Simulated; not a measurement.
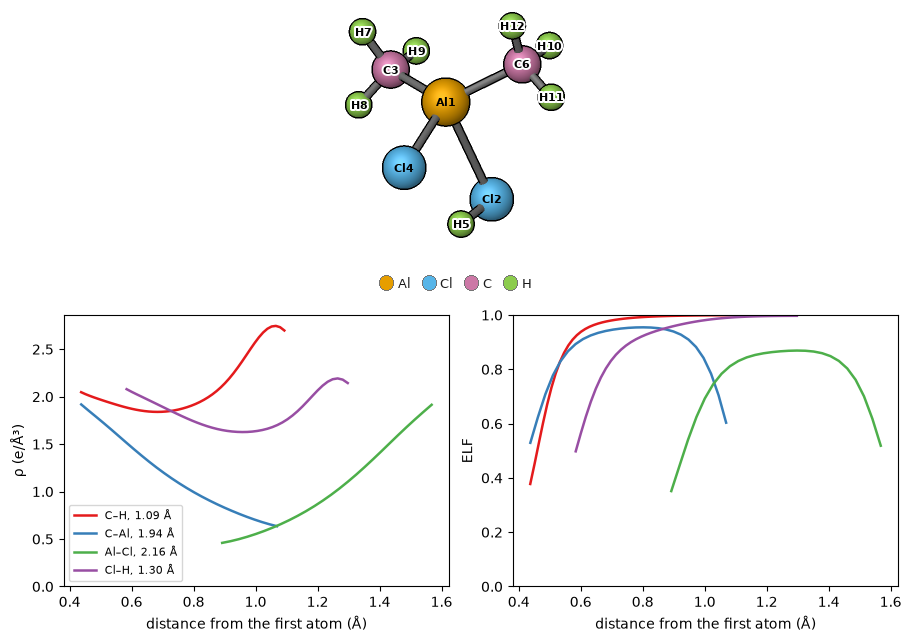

C₂H₇AlCl₂. Electron density and electron localisation function along straight lines between neighbouring atoms. The curves leave out the atomic cores. The structure is drawn too.

The product side of a reaction path; geometry: PBE0-D4/def2-TZVP.

These are results of RKS PBE0-D4/def2-TZVPP, not measurements.

Input file:

```
crystal:
  periodic: [false, false, false]
  atoms:
    - {symbol: Al, position_ang: [0.271968, -0.211735, 0.161425]}
    - {symbol: Cl, position_ang: [-0.892242, 1.621882, 1.707158]}
    - {symbol: C, position_ang: [1.134148, 0.953045, -1.134329]}
    - {symbol: Cl, position_ang: [1.477048, -0.731760, 1.880592]}
    - {symbol: H, position_ang: [-0.025869, 1.064552, 2.495808]}
    - {symbol: C, position_ang: [-1.249158, -1.376399, -0.168263]}
    - {symbol: H, position_ang: [1.781889, 0.371852, -1.799334]}
    - {symbol: H, position_ang: [1.760336, 1.707325, -0.651457]}
    - {symbol: H, position_ang: [0.404239, 1.468856, -1.765199]}
    - {symbol: H, position_ang: [-2.006493, -0.889429, -0.789605]}
    - {symbol: H, position_ang: [-1.726045, -1.697894, 0.760919]}
    - {symbol: H, position_ang: [-0.929825, -2.280395, -0.697814]}
basis:
  gaussian: {orbitals: def2-TZVPP}
hamiltonian: {xc: pbe0, dispersion: d4}
output: {orbitals: {seedname: orbitals}}
```

Launched as:

```sh
dft run in.yaml --threads 8 --pin off --events-out ev --progress --plain --max-ram 19148MiB
```

What can be read from the curves?

Answer. C–H (1.09 Å): the density is about 1.9 e/Å³ at the midpoint; the ELF climbs to about 1 towards the hydrogen, as it does in any bond to H: an ordinary covalent bond to hydrogen.
C–Al (1.94 Å): ρ is about 0.73 e/Å³ halfway; the ELF peaks at about 0.95 between the atoms, as expected for a shared but strongly polarised pair.
Al–Cl (2.16 Å): the density is about 0.66 e/Å³ at the midpoint; the ELF peaks at about 0.85 in the valence shell of Cl, 0.9 Å from its nucleus, and is about 0.80 at the midpoint.
Cl–H (1.30 Å): the density is about 2 e/Å³ at the midpoint; the ELF climbs to about 1 towards the hydrogen (a covalent bond by its length).

The PBE0-D4/def2-TZVPP run behind this (12 atoms in its input) took 2 s (wall time) on 8 threads of Intel Xeon Platinum 8488C. The host was shared, so the time is rough. The program was a development build.
